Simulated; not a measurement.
# Unfolded bands of a GaP–GaAs alloy

An alloy of GaP and GaAs with 25 % of GaAs (Ga₄AsP₃, 16 atoms in one periodic arrangement; its atoms are relaxed, its cell lies between those of the end members). It has the zinc-blende structure. Each dot is a level of the alloy's cell, equal ones taken together; its area is the share that it holds at that wave vector k of the small cell. Taken from an LDA calculation by the program (a plane-wave cutoff of 420 eV and 4 × 4 × 4 k-points). Zero is the highest filled state on the path.

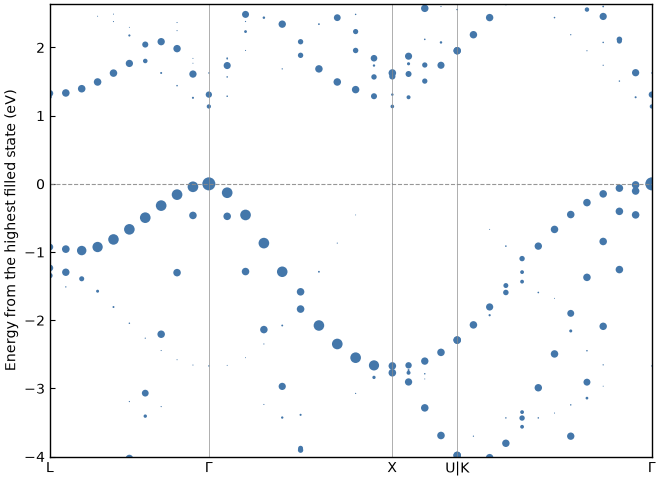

Listed are the band edges at the labelled points, among levels that hold over a fifth of a state. Levels within 0.08 eV are counted together, so the share can exceed one. Of the labelled points, Γ and X have the lowest empty level, at 1.14 eV.

```
point  highest filled level (eV)  small-cell states held  lowest empty level (eV)  small-cell states held 
    L                      −0.93                    0.75                     1.27                     1.00
    Γ                       0.00                    2.95                     1.14                     0.31
    X                      −2.67                    0.99                     1.14                     0.23
    U                      −2.29                    0.98                     1.95                     0.95
    K                      −2.29                    0.98                     1.95                     0.95
```

The functional lowers Γ against X, so which of the two valleys is lower can differ in the real alloy. One arrangement and one direction of each kind are shown; averaging over many would merge split levels into broadened bands. The functional's gaps are too small as a rule. Spin–orbit coupling is left out.

Measured cost: 66 s on 4 threads of Arm Neoverse V1, shared host (SCF, states at listed k-points and DOS, LDA, Ga4AsP3, 16 atoms, k-mesh 4×4×4, cutoff 420 eV).
